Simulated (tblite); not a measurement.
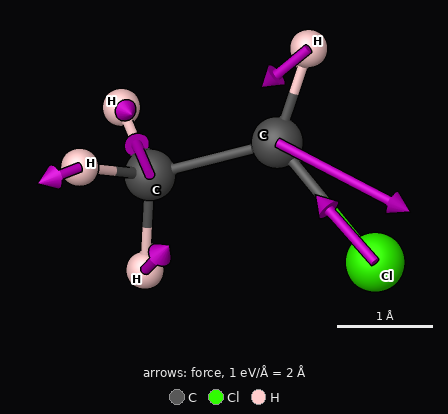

Starting geometry of C2H4Cl (multiplicity 2) with the computed forces as purple arrows. The picture is a ball-and-stick view, seen at a tilt.

Method: GFN2-xTB geometry optimisation, gas phase in tblite 0.8.0. 

Q: Is this structure relaxed? If not, where do the atoms go?

A: It isn't relaxed: the largest force vector, on a C atom, is 0.83 eV/Å. The final displacements have little in common with the starting forces (cosine between the two patterns 0.17). The largest move after the best rigid fit is that of the Cl atom, 0.13 Å. By element the largest moves are Cl 0.13 Å, H 0.11 Å, C 0.05 Å. Near-neighbour distances that change, for instance: C–Cl 1.724 → 1.697 Å, C–H 1.089 → 1.098 Å, C–H 1.081 → 1.074 Å, C–C 1.469 → 1.476 Å. Bond angles that change, for instance: C–C–H 125.4° → 122.1°, C–C–H 112.8° → 110.8°. The energy falls by 0.025 eV in 38 geometry steps.

Time and hardware: the GFN2-xTB geometry optimisation behind this (7 atoms in its input) took 0.1 s on one thread of Arm Neoverse V1, with a peak memory of 0.18 GiB. The host was shared with other jobs, which can slow a run.
